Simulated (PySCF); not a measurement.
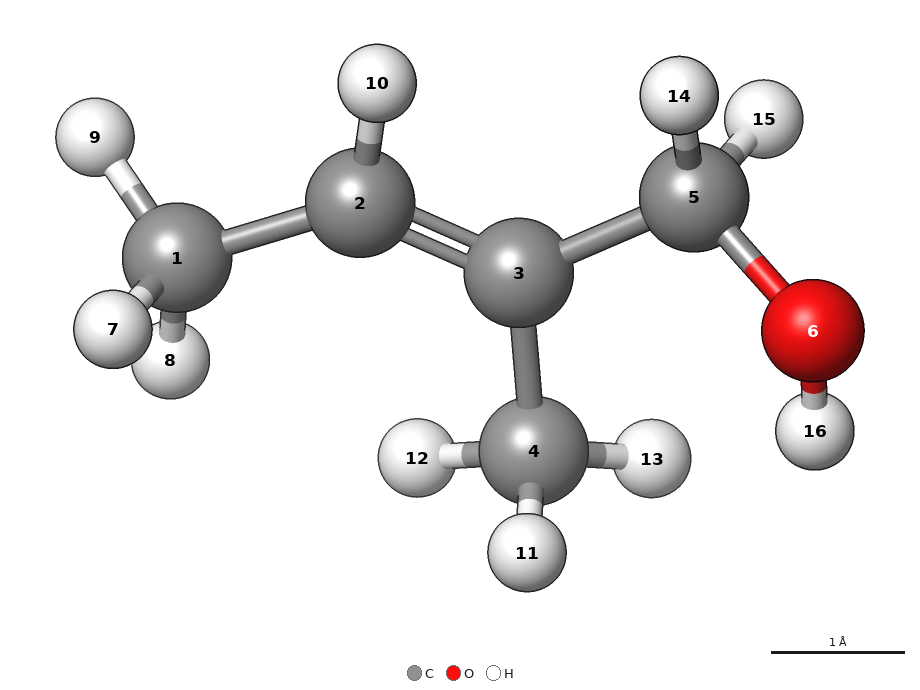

Numbered structure. Geometry: a frame of a GFN2-xTB molecular-dynamics simulation, not a minimum.

List the bonds and their lengths.

| bond | length (Å) | order |
| --- | --- | --- |
| C1–C2 | 1.503 | single |
| C1–H7 | 1.052 | single |
| C1–H8 | 1.099 | single |
| C1–H9 | 1.150 | single |
| C2–C3 | 1.323 | double |
| C2–H10 | 1.096 | single |
| C3–C4 | 1.514 | single |
| C3–C5 | 1.518 | single |
| C4–H11 | 1.026 | single |
| C4–H12 | 1.111 | single |
| C4–H13 | 1.088 | single |
| C5–O6 | 1.431 | single |
| C5–H14 | 1.125 | single |
| C5–H15 | 1.108 | single |
| O6–H16 | 0.973 | single |

Timing: the PBE0/pcSseg-1 NMR shielding run behind this (16 atoms in its input) needed 37 s (wall time) on one thread (processor not recorded).
